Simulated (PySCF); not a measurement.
## NMR shielding calculation of C₅H₁₁FOSi

System: C₅H₁₁FOSi.
Method: GIAO WP04/pcSseg-1 NMR shielding, non-relativistic, gas phase (PySCF 2.14.0).

Some settings of this run were made unusual or wrong on purpose. The geometry comes from this level: GFN2-xTB.

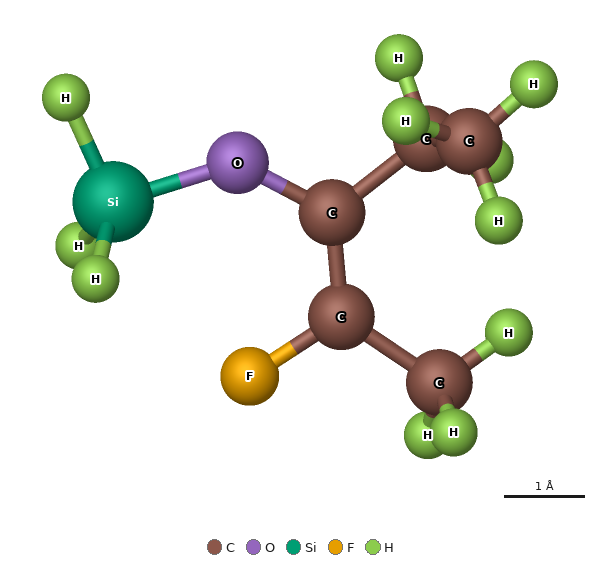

**Figure 1.** The input geometry (ball-and-stick view, seen at a tilt). Bond lengths as drawn: C–C 1.33 to 1.53 Å, C–F 1.37 Å, C–H 1.08 to 1.09 Å, C–O 1.35 Å, H–Si 1.46 Å and O–Si 1.63 Å.

Input
```
{"job": {"kind": "nmr", "xc": "WP04", "basis": "pcSseg-1", "pop": false, "scf": {"level_shift": 2.0, "diis": false, "max_cycle": 88}}, "charge": 0, "multiplicity": 1}
C     -1.044571     1.937787    -0.705570
C     -0.887623     1.123722     0.579030
C      0.113432     0.012443     0.398243
O      1.357801     0.357077     0.783683
Si     2.817621    -0.371591     0.728019
C     -0.194633    -1.172945    -0.123787
C     -1.507842    -1.686174    -0.605661
F      0.808705    -2.096071    -0.268500
H     -1.440529     1.316902    -1.505242
H     -1.722852     2.771830    -0.542306
H     -0.080610     2.330374    -1.019208
H     -0.514250     1.771953     1.373311
H     -1.853478     0.723290     0.887905
H      2.843890    -1.571734     1.559110
H      3.203063    -0.681710    -0.646488
H      3.589807     0.727505     1.294484
H     -2.322727    -1.057207    -0.265992
H     -1.653381    -2.699496    -0.232987
H     -1.521625    -1.726703    -1.695506
```

The first line tells a small driver script what to run in PySCF; the rest is the geometry in Å.

Machine: 1 CPU thread, shared host.

Command:
```bash
OMP_NUM_THREADS=1 python <driver script> task.json out
```

Log
```
final grid: 149872 points
cycle   1  E = -672.6907333879  dE =  1.060e+00  |g| = 1.391e+00  |ddm| = 3.633e+00
cycle   2  E = -673.0618770788  dE = -3.711e-01  |g| = 5.417e-01  |ddm| = 6.148e-01
cycle   3  E = -673.1334907241  dE = -7.161e-02  |g| = 3.106e-01  |ddm| = 2.867e-01
cycle   4  E = -673.1603506092  dE = -2.686e-02  |g| = 2.023e-01  |ddm| = 1.937e-01
cycle   5  E = -673.1722894444  dE = -1.194e-02  |g| = 1.383e-01  |ddm| = 1.391e-01
cycle   6  E = -673.1780656748  dE = -5.776e-03  |g| = 9.761e-02  |ddm| = 1.020e-01
cycle   7  E = -673.1810283044  dE = -2.963e-03  |g| = 7.061e-02  |ddm| = 7.615e-02
cycle   8  E = -673.1826224133  dE = -1.594e-03  |g| = 5.222e-02  |ddm| = 5.787e-02
cycle   9  E = -673.1835168466  dE = -8.944e-04  |g| = 3.938e-02  |ddm| = 4.472e-02
cycle  10  E = -673.1840376432  dE = -5.208e-04  |g| = 3.023e-02  |ddm| = 3.507e-02
cycle  11  E = -673.1843509119  dE = -3.133e-04  |g| = 2.356e-02  |ddm| = 2.786e-02
cycle  12  E = -673.1845447417  dE = -1.938e-04  |g| = 1.861e-02  |ddm| = 2.237e-02
cycle  13  E = -673.1846676101  dE = -1.229e-04  |g| = 1.487e-02  |ddm| = 1.813e-02
cycle  14  E = -673.1847471201  dE = -7.951e-05  |g| = 1.199e-02  |ddm| = 1.479e-02
cycle  15  E = -673.1847994829  dE = -5.236e-05  |g| = 9.755e-03  |ddm| = 1.215e-02
cycle  16  E = -673.1848344864  dE = -3.500e-05  |g| = 7.991e-03  |ddm| = 1.004e-02
cycle  17  E = -673.1848581864  dE = -2.370e-05  |g| = 6.586e-03  |ddm| = 8.329e-03
cycle  18  E = -673.1848744106  dE = -1.622e-05  |g| = 5.457e-03  |ddm| = 6.940e-03
cycle  19  E = -673.1848856237  dE = -1.121e-05  |g| = 4.542e-03  |ddm| = 5.805e-03
cycle  20  E = -673.1848934384  dE = -7.815e-06  |g| = 3.796e-03  |ddm| = 4.871e-03
cycle  21  E = -673.1848989251  dE = -5.487e-06  |g| = 3.183e-03  |ddm| = 4.099e-03
cycle  22  E = -673.1849028026  dE = -3.877e-06  |g| = 2.678e-03  |ddm| = 3.459e-03
cycle  23  E = -673.1849055590  dE = -2.756e-06  |g| = 2.260e-03  |ddm| = 2.926e-03
cycle  24  E = -673.1849075289  dE = -1.970e-06  |g| = 1.912e-03  |ddm| = 2.481e-03
cycle  25  E = -673.1849089435  dE = -1.415e-06  |g| = 1.621e-03  |ddm| = 2.107e-03
cycle  26  E = -673.1849099638  dE = -1.020e-06  |g| = 1.377e-03  |ddm| = 1.793e-03
cycle  27  E = -673.1849107027  dE = -7.389e-07  |g| = 1.173e-03  |ddm| = 1.529e-03
cycle  28  E = -673.1849112399  dE = -5.371e-07  |g| = 1.000e-03  |ddm| = 1.305e-03
cycle  29  E = -673.1849116317  dE = -3.918e-07  |g| = 8.547e-04  |ddm| = 1.116e-03
cycle  30  E = -673.1849119184  dE = -2.867e-07  |g| = 7.314e-04  |ddm| = 9.555e-04
cycle  31  E = -673.1849121289  dE = -2.104e-07  |g| = 6.269e-04  |ddm| = 8.192e-04
cycle  32  E = -673.1849122838  dE = -1.549e-07  |g| = 5.380e-04  |ddm| = 7.031e-04
cycle  33  E = -673.1849123981  dE = -1.143e-07  |g| = 4.623e-04  |ddm| = 6.042e-04
cycle  34  E = -673.1849124827  dE = -8.458e-08  |g| = 3.978e-04  |ddm| = 5.198e-04
cycle  35  E = -673.1849125454  dE = -6.272e-08  |g| = 3.427e-04  |ddm| = 4.476e-04
cycle  36  E = -673.1849125920  dE = -4.662e-08  |g| = 2.955e-04  |ddm| = 3.858e-04
cycle  37  E = -673.1849126267  dE = -3.472e-08  |g| = 2.551e-04  |ddm| = 3.329e-04
cycle  38  E = -673.1849126526  dE = -2.592e-08  |g| = 2.204e-04  |ddm| = 2.874e-04
cycle  39  E = -673.1849126720  dE = -1.938e-08  |g| = 1.907e-04  |ddm| = 2.484e-04
cycle  40  E = -673.1849126865  dE = -1.452e-08  |g| = 1.651e-04  |ddm| = 2.148e-04
cycle  41  E = -673.1849126974  dE = -1.090e-08  |g| = 1.430e-04  |ddm| = 1.860e-04
cycle  42  E = -673.1849127056  dE = -8.195e-09  |g| = 1.241e-04  |ddm| = 1.611e-04
cycle  43  E = -673.1849127118  dE = -6.171e-09  |g| = 1.077e-04  |ddm| = 1.396e-04
cycle  44  E = -673.1849127165  dE = -4.653e-09  |g| = 9.355e-05  |ddm| = 1.211e-04
cycle  45  E = -673.1849127200  dE = -3.517e-09  |g| = 8.133e-05  |ddm| = 1.052e-04
cycle  46  E = -673.1849127226  dE = -2.662e-09  |g| = 7.076e-05  |ddm| = 9.134e-05
cycle  47  E = -673.1849127247  dE = -2.017e-09  |g| = 6.161e-05  |ddm| = 7.939e-05
cycle  48  E = -673.1849127262  dE = -1.531e-09  |g| = 5.368e-05  |ddm| = 6.904e-05
cycle  49  E = -673.1849127273  dE = -1.162e-09  |g| = 4.681e-05  |ddm| = 6.008e-05
cycle  50  E = -673.1849127282  dE = -8.843e-10  |g| = 4.084e-05  |ddm| = 5.232e-05
cycle  51  E = -673.1849127289  dE = -6.748e-10  |g| = 3.566e-05  |ddm| = 4.558e-05
cycle  52  E = -673.1849127294  dE = -5.139e-10  |g| = 3.116e-05  |ddm| = 3.973e-05
level shift removed, Fock matrix diagonalised once more
converged SCF energy = -673.1849127294

GIAO shielding tensors (ppm)
atom      isotropic    diamagn.    paramagn.     s11        s22        s33       span
  0 C      157.524     248.439     -90.915    143.420    156.619    172.532     29.112
  1 C      142.274     252.056    -109.782    128.645    138.402    159.775     31.130
  2 C       28.672     258.376    -229.704    -49.129     43.276     91.870    140.999
  3 O      238.549     402.357    -163.808    167.267    235.306    313.075    145.808
  4 Si     381.610     882.572    -500.962    352.456    356.788    435.587     83.131
  5 C       21.618     259.372    -237.754    -47.585     54.343     58.096    105.681
  6 C      156.736     252.002     -95.266    146.023    150.137    174.047     28.025
  7 F      328.871     482.679    -153.808    273.054    340.241    373.318    100.264
  8 H       31.100      32.512      -1.412     26.945     30.867     35.489      8.544
  9 H       30.942      28.249       2.693     26.933     27.941     37.951     11.018
 10 H       30.651      31.734      -1.084     26.685     29.922     35.346      8.662
 11 H       29.950      31.705      -1.755     26.016     29.381     34.451      8.435
 12 H       29.916      33.032      -3.116     26.490     29.336     33.921      7.431
 13 H       27.662      30.784      -3.122     24.398     26.354     32.233      7.835
 14 H       27.689      31.588      -3.899     24.636     26.354     32.075      7.439
 15 H       27.924      30.364      -2.440     23.966     26.661     33.144      9.178
 16 H       30.221      32.716      -2.495     25.957     30.686     34.020      8.063
 17 H       29.907      28.526       1.382     25.950     28.009     35.762      9.812
 18 H       29.774      30.544      -0.770     26.187     27.757     35.379      9.192
```

What the run reported

- outcome: converged
- total energy: −673.184913 hartree
- HOMO: −7.49 eV
- LUMO: −1.30 eV
- dipole moment: 1.72 D
- isotropic shielding, C: 21.6 to 157.5 ppm
- isotropic shielding, O: 238.5 ppm
- isotropic shielding, Si: 381.6 ppm
- isotropic shielding, F: 328.9 ppm
- isotropic shielding, H: 27.7 to 31.1 ppm
- wall time: 83 s
- peak memory: 0.98 GiB

What went wrong

Some settings of this run were drawn to be unusual or wrong. It converged; results that depend on the unusual settings are not reference values.

Hardware used: one thread of Arm Neoverse V1. The machine was shared with other jobs.
